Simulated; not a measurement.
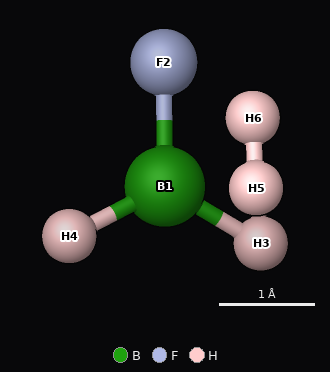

Fig. 1: The starting structure (ball-and-stick view, seen at an oblique angle; atoms are numbered from 1 in the order of the input).

**Nudged elastic band, with input and output: BH₄F**

BH₄F, computed with RKS PBE0-D4/def2-SVP.

It belongs to a series of runs on one base structure; here: band between the two ends. Figures and captions count atoms from 1; the log counts them from 0 in places.

**Input file**
```yaml
crystal:
  periodic: [false, false, false]
  atoms:
    - { symbol: B, position_ang: [-0.009278, 0.4495, 0.025283] }
    - { symbol: F, position_ang: [-0.019343, 0.904121, 1.261896] }
    - { symbol: H, position_ang: [1.063561, 0.296143, -0.510912] }
    - { symbol: H, position_ang: [-1.074023, 0.229753, -0.503896] }
    - { symbol: H, position_ang: [0.079743, -2.371733, 0.65506] }
    - { symbol: H, position_ang: [0.070741, -2.033683, 1.336769] }
basis:
  gaussian: { orbitals: def2-SVP }
hamiltonian:
  xc: pbe0
  dispersion: d4
neb:
  order_check: false
  images: 5
  f_tol: 0.05
  max_iterations: 60
  optimiser: lbfgs
  climbing: true
  final_atoms:
    - { symbol: B, position_ang: [0.01423265, -0.35144362, -0.2159031] }
    - { symbol: F, position_ang: [0.01025253, -0.04661472, 1.65677945] }
    - { symbol: H, position_ang: [1.0396289, 0.2183552, -0.50208387] }
    - { symbol: H, position_ang: [-1.0450843, 0.1555273, -0.49661954] }
    - { symbol: H, position_ang: [0.05106747, -1.56238738, -0.09040812] }
    - { symbol: H, position_ang: [0.04130375, -0.93933578, 1.91243517] }
  initial_path:
    images:
      - { positions_ang: [[-0.009278, 0.4495, 0.025283], [-0.019343, 0.904121, 1.261896], [1.063561, 0.296143, -0.510912], [-1.074023, 0.229753, -0.503896], [0.079743, -2.371733, 0.65506], [0.070741, -2.033683, 1.336769]] }
      - { positions_ang: [[-0.00645398, 0.30224941, 0.01981128], [-0.01323117, 0.59370871, 1.40076529], [1.05229526, 0.20484586, -0.5358862], [-1.05975933, 0.15919804, -0.53132079], [0.07459368, -2.05256302, 0.58640186], [0.06395653, -1.73333801, 1.32442855]] }
      - { positions_ang: [[-0.00362995, 0.15499881, 0.01433956], [-0.00711934, 0.28329642, 1.53963458], [1.04102952, 0.11354873, -0.56086039], [-1.04549566, 0.08864308, -0.55874558], [0.06944436, -1.73339303, 0.51774372], [0.05717207, -1.43299301, 1.31208811]] }
      - { positions_ang: [[-0.00080593, 0.00774822, 0.00886784], [-0.00100751, -0.02711586, 1.67850387], [1.02976378, 0.02225159, -0.58583459], [-1.03123199, 0.01808812, -0.58617037], [0.06429504, -1.41422305, 0.44908558], [0.0503876, -1.13264802, 1.29974766]] }
      - { positions_ang: [[0.00420693, -0.11198239, -0.0660558], [0.00274583, -0.03361548, 1.67126239], [1.03305216, 0.08761946, -0.55791768], [-1.03584942, 0.06390118, -0.55632009], [0.05988585, -1.46361116, 0.26925435], [0.04735965, -1.0682106, 1.50397683]] }
      - { positions_ang: [[0.00921979, -0.231713, -0.14097945], [0.00649918, -0.0401151, 1.66402092], [1.03634053, 0.15298733, -0.53000077], [-1.04046686, 0.10971424, -0.52646982], [0.05547666, -1.51299927, 0.08942312], [0.0443317, -1.00377319, 1.708206]] }
      - { positions_ang: [[0.01423265, -0.35144362, -0.2159031], [0.01025253, -0.04661472, 1.65677945], [1.0396289, 0.2183552, -0.50208387], [-1.0450843, 0.1555273, -0.49661954], [0.05106747, -1.56238738, -0.09040812], [0.04130375, -0.93933578, 1.91243517]] }
```

Machine: 1 thread of AMD EPYC (Zen 3), 32 GiB of memory available, shared host.

Run as:
```bash
dft run input.yaml --threads 1 --pin off --max-ram 2048MiB --backend cpu --events-out ev --progress --plain --runs-dir out
```

**Output**
```
Engine: dft, x86_64-unknown-linux-gnu
Functional definition: PBE0
  parameter a = 0.25
  parameter kappa = 0.804
  parameter beta = 0.06672455060314922
  exchange = (1 - a)*pbe_x(kappa = kappa, mu = beta*pi^2/3) + a*exact_x
  correlation = pbe_c(beta = beta)
519 factors; integrals over basis functions are off by at most 4.2e-4 eV
mean field evaluation 1: about -3451.1385 eV, gradient 2.0e1 eV
mean field evaluation 2: about -3450.7855 eV, gradient 2.7e1 eV
mean field evaluation 4: about -3451.8562 eV, gradient 4.2e-1 eV
mean field evaluation 8: about -3451.8550 eV, gradient 3.7e-3 eV
mean field -3451.85500569 eV, -126.8533317078 hartree, gradient 6.1e-5 eV, S^2 0.000000; 0 other end points of the search recorded, 0 dependent functions left out
the calculation of the forces begins
reference -3451.85502666 eV, -126.8533324784 hartree; 9, 9 occupied and 39, 39 virtual orbitals, 519 factors
521 factors; integrals over basis functions are off by at most 1.4e-3 eV
mean field evaluation 16: about -3450.6729 eV, gradient 5.4e-1 eV
mean field -3450.67473314 eV, -126.8099574917 hartree, gradient 1.6e-5 eV, S^2 0.000000; 0 other end points of the search recorded, 0 dependent functions left out
[... from here on the field's lines of each further geometry are left out, up to the last ...]
NEB iter   1: max|band force component| = 4.310e0 eV/Å  barrier→ = 2.5570 eV  barrier← = 1.3779 eV  Δτ_max = 0.0637 Å  (140 SCF iters)
NEB iter   2: max|band force component| = 2.764e0 eV/Å  barrier→ = 2.1277 eV  barrier← = 0.9486 eV  Δτ_max = 0.1142 Å  (119 SCF iters)
NEB iter   3: max|band force component| = 2.881e0 eV/Å  barrier→ = 1.5523 eV  barrier← = 0.3732 eV  Δτ_max = 0.0417 Å  (117 SCF iters)
NEB iter   4: max|band force component| = 9.688e-1 eV/Å  barrier→ = 1.5091 eV  barrier← = 0.3300 eV  Δτ_max = 0.0276 Å  (108 SCF iters)
NEB iter   5: max|band force component| = 1.007e0 eV/Å  barrier→ = 1.4797 eV  barrier← = 0.3006 eV  Δτ_max = 0.0146 Å  (106 SCF iters)
NEB iter   6: max|band force component| = 8.224e-1 eV/Å  barrier→ = 1.4670 eV  barrier← = 0.2880 eV  Δτ_max = 0.0613 Å  (107 SCF iters)
NEB iter   7: max|band force component| = 9.274e-1 eV/Å  barrier→ = 1.4384 eV  barrier← = 0.2593 eV  Δτ_max = 0.0154 Å  (110 SCF iters)
NEB iter   8: max|band force component| = 6.208e-1 eV/Å  barrier→ = 1.4365 eV  barrier← = 0.2574 eV  CI = image 4  Δτ_max = 0.0089 Å  (107 SCF iters)
NEB iter   9: max|band force component| = 6.126e-1 eV/Å  barrier→ = 1.4420 eV  barrier← = 0.2630 eV  CI = image 4  Δτ_max = 0.2000 Å  (99 SCF iters)
NEB iter  10: max|band force component| = 1.373e0 eV/Å  barrier→ = 1.5462 eV  barrier← = 0.3671 eV  CI = image 4  Δτ_max = 0.0216 Å  (118 SCF iters)
NEB iter  11: max|band force component| = 8.633e-1 eV/Å  barrier→ = 1.5036 eV  barrier← = 0.3245 eV  CI = image 4  Δτ_max = 0.0672 Å  (107 SCF iters)
NEB iter  12: max|band force component| = 8.823e-1 eV/Å  barrier→ = 1.4587 eV  barrier← = 0.2796 eV  CI = image 4  Δτ_max = 0.0141 Å  (109 SCF iters)
NEB iter  13: max|band force component| = 6.881e-1 eV/Å  barrier→ = 1.4698 eV  barrier← = 0.2907 eV  CI = image 4  Δτ_max = 0.0611 Å  (101 SCF iters)
NEB iter  14: max|band force component| = 2.976e-1 eV/Å  barrier→ = 1.5008 eV  barrier← = 0.3217 eV  CI = image 4  Δτ_max = 0.0197 Å  (111 SCF iters)
NEB iter  15: max|band force component| = 6.498e-1 eV/Å  barrier→ = 1.4954 eV  barrier← = 0.3163 eV  CI = image 4  Δτ_max = 0.0100 Å  (108 SCF iters)
NEB iter  16: max|band force component| = 1.932e-1 eV/Å  barrier→ = 1.4950 eV  barrier← = 0.3159 eV  CI = image 4  Δτ_max = 0.0031 Å  (107 SCF iters)
NEB iter  17: max|band force component| = 1.650e-1 eV/Å  barrier→ = 1.4947 eV  barrier← = 0.3156 eV  CI = image 4  Δτ_max = 0.0159 Å  (93 SCF iters)
NEB iter  18: max|band force component| = 1.361e-1 eV/Å  barrier→ = 1.4950 eV  barrier← = 0.3159 eV  CI = image 4  Δτ_max = 0.0066 Å  (108 SCF iters)
NEB iter  19: max|band force component| = 2.407e-1 eV/Å  barrier→ = 1.4951 eV  barrier← = 0.3161 eV  CI = image 4  Δτ_max = 0.0035 Å  (103 SCF iters)
NEB iter  20: max|band force component| = 8.665e-2 eV/Å  barrier→ = 1.4951 eV  barrier← = 0.3160 eV  CI = image 4  Δτ_max = 0.0009 Å  (99 SCF iters)
NEB iter  21: max|band force component| = 7.714e-2 eV/Å  barrier→ = 1.4950 eV  barrier← = 0.3159 eV  CI = image 4  Δτ_max = 0.0095 Å  (81 SCF iters)
NEB iter  22: max|band force component| = 7.621e-2 eV/Å  barrier→ = 1.4949 eV  barrier← = 0.3158 eV  CI = image 4  Δτ_max = 0.0080 Å  (104 SCF iters)
NEB iter  23: max|band force component| = 1.090e-1 eV/Å  barrier→ = 1.4950 eV  barrier← = 0.3159 eV  CI = image 4  Δτ_max = 0.0016 Å  (94 SCF iters)
NEB iter  24: max|band force component| = 5.971e-2 eV/Å  barrier→ = 1.4950 eV  barrier← = 0.3159 eV  CI = image 4  Δτ_max = 0.0013 Å  (85 SCF iters)
NEB iter  25: max|band force component| = 5.867e-2 eV/Å  barrier→ = 1.4949 eV  barrier← = 0.3159 eV  CI = image 4  Δτ_max = 0.0101 Å  (81 SCF iters)
NEB iter  26: max|band force component| = 6.127e-2 eV/Å  barrier→ = 1.4949 eV  barrier← = 0.3158 eV  CI = image 4  Δτ_max = 0.0009 Å  (100 SCF iters)
NEB iter  27: max|band force component| = 5.422e-2 eV/Å  barrier→ = 1.4949 eV  barrier← = 0.3158 eV  CI = image 4  Δτ_max = 0.0015 Å  (81 SCF iters)
NEB iter  28: max|band force component| = 5.339e-2 eV/Å  barrier→ = 1.4949 eV  barrier← = 0.3158 eV  CI = image 4  Δτ_max = 0.0071 Å  (81 SCF iters)
NEB iter  29: max|band force component| = 7.298e-2 eV/Å  barrier→ = 1.4949 eV  barrier← = 0.3158 eV  CI = image 4  Δτ_max = 0.0011 Å  (91 SCF iters)
the calculation of the forces begins
reference -3450.60205937 eV, -126.8072867799 hartree; 9, 9 occupied and 39, 39 virtual orbitals, 521 factors
519 factors; integrals over basis functions are off by at most 1.8e-3 eV
mean field -3450.35850249 eV, -126.7983362294 hartree, gradient 1.9e-5 eV, S^2 0.000000; 1 other end points of the search recorded, 0 dependent functions left out
the calculation of the forces begins
reference -3450.35852164 eV, -126.7983369331 hartree; 9, 9 occupied and 39, 39 virtual orbitals, 519 factors
NEB iter  30: max|band force component| = 3.862e-2 eV/Å  barrier→ = 1.4949 eV  barrier← = 0.3158 eV  CI = image 4  Δτ_max = 0.0000 Å  (189 SCF iters)
```

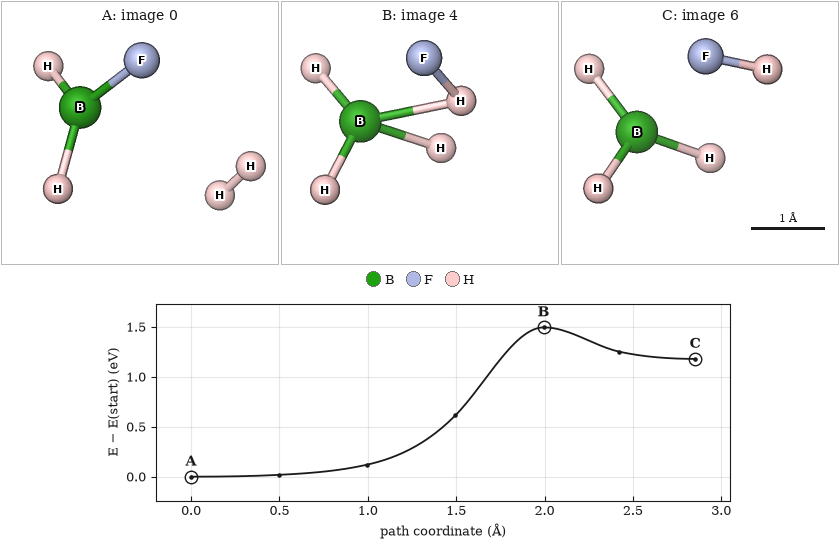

Fig. 2: Images of the last band (counted from 0; ball-and-stick, seen at a tilt) above the energy along the path; the line is a cubic interpolation that uses the forces. The highest image is number 4, 1.495 eV above the start and 0.316 eV above the end (the climbing image); the end lies 1.179 eV above the start. The path is 2.85 Å long. The band converged in 30 iterations.

```
Total energy: -3450.39129385 eV, -126.7995412897 hartree
Atom 0 at     0.012818    -0.231728     0.023088 Å, force    -0.000064     0.003175     0.007590 eV/Å
Atom 1 at     0.009606     0.061305     1.622528 Å, force     0.000032    -0.001520    -0.001234 eV/Å
Atom 2 at     1.062139     0.111131    -0.453229 Å, force    -0.002284    -0.000283    -0.000358 eV/Å
Atom 3 at    -1.055076     0.057312    -0.447618 Å, force     0.002296    -0.000168    -0.000374 eV/Å
Atom 4 at     0.046222    -1.518754     0.282373 Å, force     0.000060    -0.001415     0.011851 eV/Å
Atom 5 at     0.035691    -1.005165     1.237059 Å, force    -0.000040     0.000210    -0.017475 eV/Å
Dipole moment:     0.007117    -0.272147     0.075250 e Å
this run last wrote the band of iteration 30 to [file]
```

**The last band as extended XYZ (Å, eV, eV/Å)**
```
6
Properties=species:S:1:pos:R:3:forces:R:3 image=0 energy=-3451.88617
B    -0.0093    0.4495    0.0253   -0.0001   0.0023   0.0010
F    -0.0193    0.9041    1.2619    0.0000  -0.0008  -0.0020
H     1.0636    0.2961   -0.5109   -0.0004  -0.0007  -0.0004
H    -1.0740    0.2298   -0.5039    0.0005  -0.0005  -0.0004
H     0.0797   -2.3717    0.6551   -0.0002   0.0058  -0.0019
H     0.0707   -2.0337    1.3368    0.0002  -0.0060   0.0037
6
Properties=species:S:1:pos:R:3:forces:R:3 image=1 energy=-3451.86784
B    -0.0056    0.3061    0.0751   -0.0005   0.0336   0.0005
F    -0.0152    0.7554    1.3169   -0.0013   0.0615  -0.0210
H     1.0647    0.1662   -0.4699    0.0021   0.0084   0.0064
H    -1.0693    0.1111   -0.4661   -0.0015   0.0038   0.0077
H     0.0744   -2.0822    0.5546    0.0005  -0.0450  -0.0005
H     0.0625   -1.7825    1.2537    0.0008  -0.0623   0.0070
6
Properties=species:S:1:pos:R:3:forces:R:3 image=2 energy=-3451.76581
B     0.0014    0.1461    0.1515   -0.0052   0.1842  -0.0013
F    -0.0097    0.6245    1.3954   -0.0058   0.2039  -0.0795
H     1.0641    0.0546   -0.4199    0.0092   0.0280   0.0272
H    -1.0568   -0.0060   -0.4153   -0.0104   0.0264   0.0277
H     0.0617   -1.8001    0.4168    0.0052  -0.1705   0.0076
H     0.0508   -1.5451    1.1357    0.0071  -0.2720   0.0182
6
Properties=species:S:1:pos:R:3:forces:R:3 image=3 energy=-3451.27263
B     0.0087   -0.0520    0.1725   -0.0177   0.7293   0.5924
F     0.0011    0.3379    1.5179   -0.0253   0.9568  -0.3602
H     1.0547    0.0551   -0.4341   -0.0323  -0.1359   0.1221
H    -1.0437    0.0011   -0.4302    0.0397  -0.1341   0.1219
H     0.0490   -1.6051    0.3572    0.0086  -0.3222   0.1711
H     0.0415   -1.2629    1.0809    0.0270  -1.0939  -0.6474
6
Properties=species:S:1:pos:R:3:forces:R:3 image=4 energy=-3450.39127
B     0.0128   -0.2317    0.0231   -0.0001   0.0032   0.0076
F     0.0096    0.0613    1.6225    0.0000  -0.0015  -0.0012
H     1.0621    0.1111   -0.4532   -0.0023  -0.0003  -0.0004
H    -1.0551    0.0573   -0.4476    0.0023  -0.0002  -0.0004
H     0.0462   -1.5188    0.2824    0.0001  -0.0014   0.0119
H     0.0357   -1.0052    1.2371    0.0000   0.0002  -0.0175
6
Properties=species:S:1:pos:R:3:forces:R:3 image=5 energy=-3450.63493
B     0.0142   -0.3224   -0.1361    0.0021  -0.0900  -0.1490
F     0.0110   -0.0124    1.6883    0.0024  -0.0785   0.0481
H     1.0541    0.1755   -0.4804   -0.0036   0.0471  -0.0299
H    -1.0537    0.1167   -0.4743    0.0008   0.0471  -0.0297
H     0.0487   -1.5313    0.1117    0.0000  -0.0113  -0.1395
H     0.0371   -0.9521    1.5550   -0.0017   0.0857   0.3001
6
Properties=species:S:1:pos:R:3:forces:R:3 image=6 energy=-3450.70709
B     0.0142   -0.3514   -0.2159    0.0002  -0.0036   0.0013
F     0.0103   -0.0466    1.6568   -0.0003   0.0094  -0.0029
H     1.0396    0.2184   -0.5021   -0.0011  -0.0022  -0.0001
H    -1.0451    0.1555   -0.4966    0.0013  -0.0022   0.0003
H     0.0511   -1.5624   -0.0904   -0.0002   0.0066  -0.0067
H     0.0413   -0.9393    1.9124    0.0001  -0.0081   0.0082
```

**Summary**

```csv
quantity,value
outcome,converged
"highest image above the start",1.495 eV
"highest image above the end",0.316 eV
wall time,94 s
peak memory,0.1 GiB
```

Whether the highest image is a saddle point, and of what order, was not checked.
